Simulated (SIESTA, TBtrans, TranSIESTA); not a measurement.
# 4 layers of Pt in Ni(111), on the host's in-plane sites: electron transport, part 4 of 4

How much does the conductance of 4 layers of Pt in Ni(111), on the host's in-plane sites change when one lead's moments are turned? The current runs along the third cell vector; the first and last atoms are layers of the leads.

SIESTA 5.4.2, TranSIESTA 5.4.2 and TBtrans 5.4.2; PBE, numerical atomic orbitals (SZP), PseudoDojo norm-conserving files converted to PSML; Green functions with half-infinite leads (the session's first sound run).

So far, conductance (G₀): step 4 (T(E) at 0 V, case parallel) 0.551.

## (6) The junction at zero bias, case antiparallel

This step: PBE, numerical atomic orbitals (SZP), PseudoDojo norm-conserving files converted to PSML; open system by non-equilibrium Green functions (TranSIESTA 5.4.2).

System of this step: 4 layers of Pt in Ni(111), on the host's in-plane sites, antiparallel. The cell holds 24 atoms: 20 Ni and 4 Pt. Cell: a = 2.489 Å, b = 2.489 Å, c = 52.308 Å, α = 90.0°, β = 90.0°, γ = 60.0°. Regions: left electrode layer, 6 atoms (6 Ni); scattering region, 12 atoms (8 Ni and 4 Pt); right electrode layer, 6 atoms (6 Ni). The structure's axis is c.

Changed here: antiparallel.

DEV.fdf

```
SystemLabel DEV
NumberOfAtoms 24
NumberOfSpecies 2
%block ChemicalSpeciesLabel
  1 28 Ni
  2 78 Pt
%endblock ChemicalSpeciesLabel
LatticeConstant 1.0 Ang
%block LatticeVectors
  2.489016 0.000000 0.000000
  1.244508 2.155551 0.000000
  0.000000 0.000000 52.307795
%endblock LatticeVectors
AtomicCoordinatesFormat Ang
%block AtomicCoordinatesAndAtomicSpecies
  0.000000 0.000000 1.016136 1
  1.244508 0.718517 3.048409 1
  2.489016 1.437034 5.080682 1
  0.000000 0.000000 7.112955 1
  1.244508 0.718517 9.145228 1
  2.489016 1.437034 11.177501 1
  0.000000 0.000000 13.209774 1
  1.244508 0.718517 15.242047 1
  2.489016 1.437034 17.274320 1
  0.000000 0.000000 19.748249 2
  1.244508 0.718517 22.663833 2
  2.489016 1.437034 25.579417 2
  0.000000 0.000000 28.495001 2
  1.244508 0.718517 30.968929 1
  2.489016 1.437034 33.001202 1
  0.000000 0.000000 35.033475 1
  1.244508 0.718517 37.065748 1
  2.489016 1.437034 39.098021 1
  0.000000 0.000000 41.130294 1
  1.244508 0.718517 43.162567 1
  2.489016 1.437034 45.194840 1
  0.000000 0.000000 47.227113 1
  1.244508 0.718517 49.259386 1
  2.489016 1.437034 51.291659 1
%endblock AtomicCoordinatesAndAtomicSpecies
%block DM.InitSpin
  1 0.70
  2 0.70
  3 0.70
  4 0.70
  5 0.70
  6 0.70
  7 0.70
  8 0.70
  9 0.70
  14 -0.70
  15 -0.70
  16 -0.70
  17 -0.70
  18 -0.70
  19 -0.70
  20 -0.70
  21 -0.70
  22 -0.70
  23 -0.70
  24 -0.70
%endblock DM.InitSpin
XC.Functional GGA
XC.Authors PBE
PAO.BasisSize SZP
PAO.EnergyShift 0.01 Ry
PAO.SplitNorm 0.15
Mesh.Cutoff 300 Ry
ElectronicTemperature 300 K
Spin polarized
MaxSCFIterations 200
SCF.MustConverge true
SCF.DM.Tolerance 0.002
SCF.H.Tolerance 0.03 eV
TS.SCF.DM.Tolerance 0.0001
TS.SCF.H.Tolerance 2.205e-04 Ry
SCF.Mixer.Method Pulay
SCF.Mixer.Weight 0.05
SCF.Mixer.History 10
WriteMullikenPop 1
%block kgrid.MonkhorstPack
  10 0 0 0.0
  0 10 0 0.0
  0 0 2 0.0
%endblock kgrid.MonkhorstPack
%block TS.Elecs
  Left
  Right
%endblock TS.Elecs
%block TS.Elec.Left
  HS ELEC.TSHS
  DM-init bulk
  chemical-potential Left
  semi-inf-direction -A3
  electrode-position 1
  bulk true
  Eta 0.0001 eV
  Out-of-core true
  tbt.Out-of-core false
%endblock TS.Elec.Left
%block TS.Elec.Right
  HS ELECR.TSHS
  DM-init bulk
  chemical-potential Right
  semi-inf-direction +A3
  electrode-position end -1
  bulk true
  Eta 0.0001 eV
  Out-of-core true
  tbt.Out-of-core false
%endblock TS.Elec.Right
%block TS.ChemPots
  Left
  Right
%endblock TS.ChemPots
%block TS.ChemPot.Left
  mu V/2
  contour.eq
    begin
      C-Left
      T-Left
    end
%endblock TS.ChemPot.Left
%block TS.Contour.C-Left
  part circle
  from -130.0 eV + V/2 to -10 kT + V/2
  points 40
  method g-legendre
%endblock TS.Contour.C-Left
%block TS.Contour.T-Left
  part tail
  from prev to inf
  points 10
  method g-fermi
%endblock TS.Contour.T-Left
%block TS.ChemPot.Right
  mu -V/2
  contour.eq
    begin
      C-Right
      T-Right
    end
%endblock TS.ChemPot.Right
%block TS.Contour.C-Right
  part circle
  from -130.0 eV - V/2 to -10 kT - V/2
  points 40
  method g-legendre
%endblock TS.Contour.C-Right
%block TS.Contour.T-Right
  part tail
  from prev to inf
  points 10
  method g-fermi
%endblock TS.Contour.T-Right
TS.Elecs.Neglect.Principal true
TS.Contours.Eq.Pole 2.5 eV
%block TS.Contours.nEq
  neq
%endblock TS.Contours.nEq
%block TS.Contour.nEq.neq
  part line
  from -|V|/2 - 5 kT to |V|/2 + 5 kT
  delta 0.02 eV
  method mid-rule
%endblock TS.Contour.nEq.neq
Diag.ParallelOverK true
SaveElectrostaticPotential true
DM.UseSaveDM true
SolutionMethod transiesta
TS.Voltage 0 eV
TS.SCF.dQ.Converge false
TS.Contours.nEq.Eta 0.005 eV
```

Started as:

```
> OMP_NUM_THREADS=1 mpirun -n 4 siesta DEV.fdf > antiparallel.scf0.out
```

Output:

```text
[...]
initatomlists: Number of atoms, orbitals, and projectors:     24   312   488
siesta: k-grid: Number of k-points = 116
ts: Voltage                                         =    0.0000 Volts
Attempting to read DM, EDM from TSDE file... Failed...
Attempting to read DM from file... Failed...
InitMesh: MESH = 24 x 24 x 576 = 331776
[...]
iscf     Eharris(eV)        E_KS(eV)     FreeEng(eV)     dDmax    Ef(eV) dHmax(eV)
[...]
ts-scf:   23  -122758.658956  -122758.659104  -122758.659104  0.000005 -3.591175  0.004172
[...]
ts-scf:   25  -122758.659729  -122758.659225  -122758.659225  0.000022 -3.591175  0.004588
ts-q:   215.812   107.812     0.187   107.812     0.187 -0.236E-02 -0.144E+01
ts-scf:   26  -122758.656708  -122758.657951  -122758.657951  0.000058 -3.591175  0.000921
[...]
SCF Convergence by DM+H criterion
max |DM_out - DM_in|         :     0.0000578154
max |H_out - H_in|      (eV) :     0.0009209196
     Q(TS) - Q(dev)          :    -0.0023643609
SCF cycle converged after 26 iterations
Total charge                  [Q]  :    215.28103    216.71660    431.99764
Excess charge                [dQ]  : -2.36436E-03
siesta:         Total = -105484.186934
siesta:         Fermi =      -3.591175
Job completed
```

The job ended after 31 min (4 MPI ranks of Arm Neoverse V1, shared host; peak memory 0.96 GiB).

Numbers from this step:

| Item | Value |
| --- | --- |
| orbitals | 312 |
| excess charge of the open region | -0.00236 e |

The open region is not held to a fixed charge; it ends 0.0024 electron under neutrality, which is small.

## (7) Transmission at zero bias, case antiparallel

This step: PBE, numerical atomic orbitals (SZP), PseudoDojo norm-conserving files converted to PSML; open system by non-equilibrium Green functions (TBtrans 5.4.2).

TBT.fdf

```
TS.Voltage 0 eV
%block TBT.k
  20 0 0 0.0
  0 20 0 0.0
  0 0 1 0.0
%endblock TBT.k
%block TBT.Contour.line
  from -1.02 eV to 1.02 eV
  delta 0.04 eV
  method mid-rule
%endblock TBT.Contour.line
TBT.T.Bulk true
TBT.DOS.Gf true
TBT.T.Eig 0
TBT.Elecs.Eta 0.0001 eV
%include DEV.fdf
```

Started as:

```
> OMP_NUM_THREADS=1 mpirun -n 4 tbtrans TBT.fdf > antiparallel.tbt0.out
```

Output:

```text
[set-up: chosen lines alone; mixer, timer, moment and ruler lines and repeats of a warning are left out throughout]
                           *  WELCOME TO TBtrans  *
reinit: Reading from file TBT.fdf
reinit: System Label: DEV
tbt: Number of transport k-points = 202
tbt: Electronic temperature (reference)             =  300.0000 K
tbt: No applied bias
tbt:           >> Electrodes <<
tbt: >> Left
tbt:   Chemical shift                               =    0.000000 eV
tbt:   Electronic temperature                       =  300.000000 K
[...]
Left principal cell is perfect!
 Right principal cell is perfect!
Region (12): [A]-device
  [ 7 -- 18 ]
  [ 1 -- 6 ]
  [ 7 -- 9 ]
  [ 19 -- 24 ]
  [ 16 -- 18 ]
Region (5): [TRI] device region
tbt: [memory] sum of electrode and sparse: 5.808 MB
tbt: Estimated file size of DEV.TBT_UP.nc: 12.392 MB
[...]
Currents (ensure entire Fermi function window):
Left -> Right, V [V] / I [A]:  0.00000     V /  0.00000     A
Left -> Right, V [V] / P [W]:  0.00000     V /  0.00000     W
[...]
tbt: Estimated file size of DEV.TBT_DN.nc: 12.392 MB
[...]
Currents (ensure entire Fermi function window):
Left -> Right, V [V] / I [A]:  0.00000     V /  0.00000     A
Left -> Right, V [V] / P [W]:  0.00000     V /  0.00000     W
```

It took 4.6 min on 4 MPI ranks; peak memory 0.27 GiB.

Numbers from this step:

* transmission of spin up: 0.4155
* transmission of spin down: 0.4157
* conductance: 0.4099 G₀
* conductance per area: 5.92e14 S/m²

Each spin. Transmission against energy, zero at the Fermi level:

```
energy (eV)     up   down
     -1.000  0.540  0.541
     -0.920  0.600  0.599
     -0.840  0.554  0.553
     -0.760  0.653  0.656
     -0.680  0.606  0.610
     -0.520  0.296  0.295
     -0.400  0.377  0.377
     -0.240  0.385  0.385
     -0.080  0.405  0.405
      0.000  0.416  0.416
      0.080  0.393  0.393
      0.200  0.421  0.420
      0.240  0.395  0.395
      0.400  0.385  0.385
      0.520  0.343  0.343
      0.680  0.310  0.310
      0.840  0.289  0.289
      1.000  0.241  0.240
```

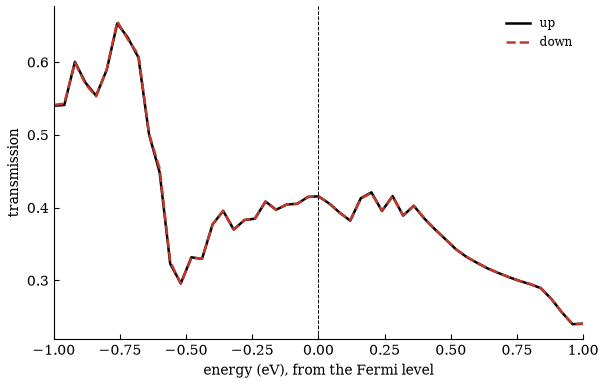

Transmission, plotted against energy.

The conductance is 0.410 G0, 26 % under that of the case parallel. Per area that is a resistance of 0.00169 Ω µm².

## (8) Magnetoresistance

This step: magnetoresistance from the two alignments (SIESTA post-processed).

The two alignments give the magnetoresistance, (G parallel − G antiparallel) / G antiparallel.

Numbers from this step:

| Item | Value |
| --- | --- |
| conductance, parallel | 0.5512 G₀ |
| conductance, antiparallel | 0.4099 G₀ |
| magnetoresistance | 34.49 % |

## (9) Summary of results

| Property | Result |
| --- | --- |
| conductance, parallel | 0.551 G₀ |
| conductance, antiparallel | 0.410 G₀ |
| magnetoresistance | 34.5 % |

What this shows: Turning one lead's moments takes the conductance from 0.551 to 0.410 G0, a magnetoresistance of (0.5512 − 0.4099) / 0.4099 = 34.5 %. In the case parallel the junction passes 46 % of what the lead's channels allow. Its spin polarisation (up − down)/(up + down) at the Fermi level is -18 %, and it runs from -24 to -18 % within 0.08 eV. The geometry stands as built, unrelaxed; at zero bias the first case bears forces up to 0.76 eV/Å on atoms away from the electrode layers. In the case parallel T(E), summed over spins, doesn't run one way near the Fermi level; it lies from 1.0 to 1.2 within 0.08 eV. The transverse mesh and the energy step were not refined, so the conductance is not shown to be converged. TranSIESTA warns that the electrodes have fewer than the 20 k-points along the current that it recommends. The film keeps the host's in-plane lattice and layer stacking, a strained phase that need not be stable. Moments are collinear throughout. Spin-orbit coupling is left out. Of the session's 8 records, 1 is not shown: repeated electrode runs and relaxations, cycles of the same form as earlier ones, some side tests of settings, or summaries that rest on unsound runs.

[Logs are printed without paths, hosts, clocks, repeated set-up lines and the standing remarks that a program may print on its own settings, such as how far it seeks lower states.]

[Hosts, paths, dates, database ids (printed as entryN), source tags and the programs' standing remarks are cut or masked in the printed files.]

[The hand estimate by Mott's formula is printed only where it lies within 25 % of the full integral.]
